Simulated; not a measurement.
# H on Mg(0001): the work function

The potential energy of an electron, averaged over planes parallel to the surface, for a clean slab of Mg(0001) and one with H on its upper face (PBE). Zero is each slab's Fermi level.

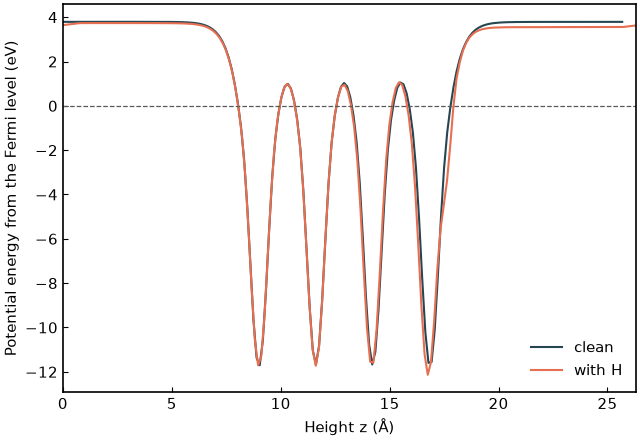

There is one H atom to 8.9 Å² of surface. H lowers the work function of the covered face from 3.79 to 3.55 eV; the bare lower face of the same slab stays at 3.73 eV. A drop means that the layer carries a dipole with its positive end outwards, of 0.01 e Å for each adsorbate. The slopes at the cell's edges are the counter-step of the dipole correction.

Unless a measurement is named, the values are calculated.

Wall times of the underlying runs (relaxation of atoms, PBE, k-mesh 12×12×1, cutoff 420 eV), all on 4 threads of Arm Neoverse V1, shared host:

| formula | atoms | wall time |
| --- | --- | --- |
| Mg | 4 | 4.3 s |
| Mg4H | 5 | 8 s |
